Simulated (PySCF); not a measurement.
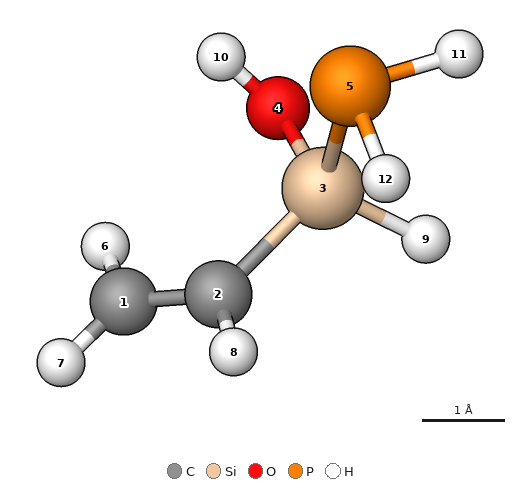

*The input geometry (ball-and-stick view, seen at a tilt; atoms are numbered from 1 in the order of the input).*

Excited-state calculation, with input and output: C2H7OPSi

- system: C2H7OPSi
- method: TDDFT PBE0/def2-SVP, vertical, gas phase, core orbitals frozen in the response (PySCF 2.14.0)

The geometry comes from this level: PBE0-D3(BJ)/def2-SVP.

What the program printed:
```
coarse grid: 10848 points
cycle   1  E = -785.5705011046  dE =  2.661e-01  |g| = 6.995e-01  |ddm| = 3.338e+00
cycle   2  E = -785.4391931689  dE =  1.313e-01  |g| = 1.074e+00  |ddm| = 1.631e+00
cycle   3  E = -785.6673235064  dE = -2.281e-01  |g| = 9.396e-02  |ddm| = 1.121e+00
cycle   4  E = -785.6691730053  dE = -1.849e-03  |g| = 3.946e-02  |ddm| = 1.385e-01
cycle   5  E = -785.6695447791  dE = -3.718e-04  |g| = 1.500e-02  |ddm| = 4.618e-02
cycle   6  E = -785.6696009650  dE = -5.619e-05  |g| = 3.733e-03  |ddm| = 1.612e-02
cycle   7  E = -785.6696049294  dE = -3.964e-06  |g| = 5.670e-04  |ddm| = 4.487e-03
final grid: 95080 points
cycle   8  E = -785.7690064319  dE = -1.380e-05  |g| = 6.610e-03  |ddm| = 2.228e-02
cycle   9  E = -785.7689999031  dE =  6.529e-06  |g| = 8.665e-03  |ddm| = 1.545e-02
cycle  10  E = -785.7690175117  dE = -1.761e-05  |g| = 9.058e-04  |ddm| = 8.542e-03
cycle  11  E = -785.7690176979  dE = -1.861e-07  |g| = 9.625e-05  |ddm| = 1.004e-03
cycle  12  E = -785.7690176992  dE = -1.340e-09  |g| = 6.328e-05  |ddm| = 1.457e-04
cycle  13  E = -785.7690177002  dE = -1.036e-09  |g| = 1.792e-05  |ddm| = 7.324e-05
cycle  14  E = -785.7690177003  dE = -8.981e-11  |g| = 3.419e-06  |ddm| = 2.090e-05
```

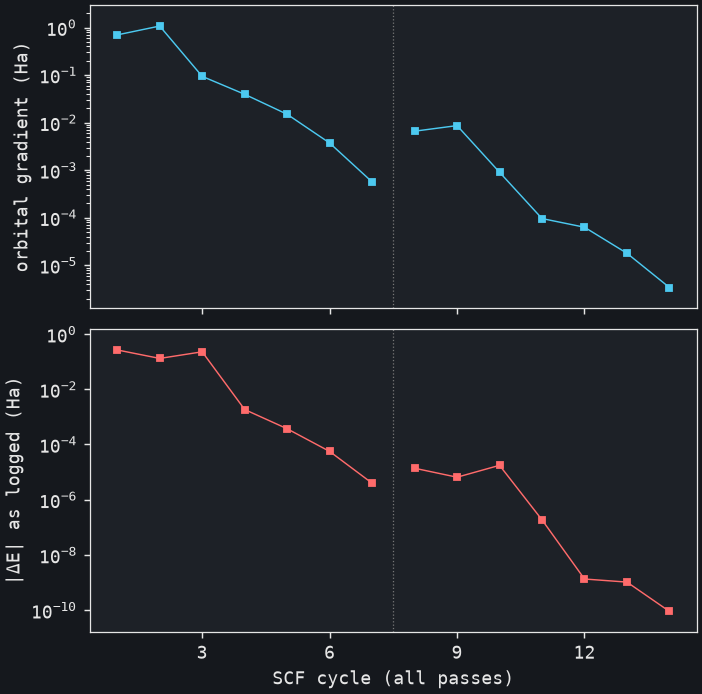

*Convergence of the self-consistent field: orbital gradient and size of the energy change against the SCF cycle. The dotted line marks the change from a coarse to the final integration grid.*

The first 7 cycles use a coarse grid, the final grid takes over at cycle 8, and the field converges after 14 cycles in all.

```
converged SCF energy = -785.7690177003

Static polarisability (au): isotropic 70.657, principal 56.989 62.674 92.309

Singlet excitations
state   eV       nm        f      main configurations
  1   5.7845    214.3   0.04778   H->L 0.93
  2   6.4236    193.0   0.00147   H-2->L 0.89
  3   6.5590    189.0   0.00830   H->L+1 0.85, H->L+2 0.11
  4   7.1692    172.9   0.08837   H-1->L 0.43, H->L+2 0.33, H-3->L 0.10
  5   7.2699    170.5   0.32694   H->L+2 0.38, H-1->L 0.32, H-1->L+1 0.14
  6   7.4758    165.8   0.06251   H-1->L+1 0.73
  7   7.5183    164.9   0.00953   H-2->L+1 0.82, H-3->L 0.09
  8   7.6038    163.1   0.02407   H->L+3 0.86
  9   7.6353    162.4   0.07897   H-3->L 0.54, H-1->L 0.10, H-2->L+1 0.10
 10   8.0435    154.1   0.00568   H-4->L 0.77, H-3->L 0.09

Triplet excitations (Tamm-Dancoff, eV): 4.1462 5.4498 5.8024 5.8349
```

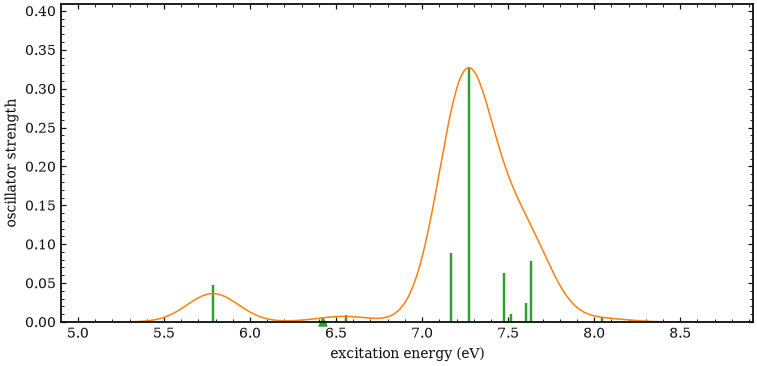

*Computed excitations as sticks (degenerate states added up, dark ones marked on the axis), with a Gaussian envelope of 0.35 eV full width at half maximum, scaled to the tallest.*

Of the 10 states the lowest lies at 5.78 eV (f = 0.048); the strongest line is at 7.27 eV, or 171 nm (f = 0.327).

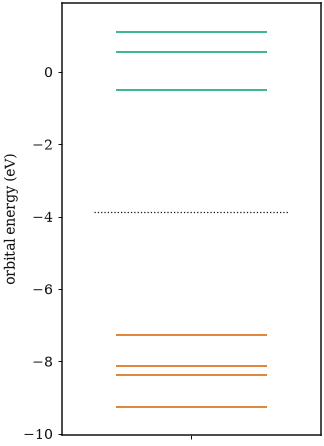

*Orbital energies near the frontier; the dotted line parts filled from empty levels, and levels within 0.02 eV of each other stand side by side.*

Highest filled −7.27 eV, lowest empty −0.50 eV, 6.77 eV apart.

The run was set up as follows.

Input file:
```
{"job": {"kind": "uv", "xc": "PBE0", "basis": "def2-SVP"}, "charge": 0, "multiplicity": 1}
C     -2.107203     0.037540     0.448331
C     -1.065463     0.578013    -0.194686
Si     0.690915     0.220862     0.325514
O      0.715432    -0.852488     1.604031
P      1.741371    -0.700832    -1.462483
H     -1.962574    -0.617062     1.315505
H     -3.144286     0.227364     0.150058
H     -1.259902     1.235305    -1.052997
H      1.372053     1.448662     0.822234
H      0.491541    -1.763987     1.392138
H      3.047406    -0.283012    -1.062742
H      1.516647     0.449804    -2.280483
```

The first line tells a small driver script what to run in PySCF; the rest is the geometry in Å.

Command:
```bash
OMP_NUM_THREADS=1 python <driver script> task.json out
```

Key numbers:

```tsv
quantity	value
outcome	converged
total energy	−785.769018 hartree
HOMO	−7.27 eV
LUMO	−0.50 eV
dipole moment	1.02 D
mean polarisability	70.66 a.u.
lowest singlet excitation	5.78 eV
hardware	1 CPU thread, shared host
wall time	10 s
peak memory	0.57 GiB
```

Hardware used: one thread of Arm Neoverse V1. The machine was shared with other jobs.
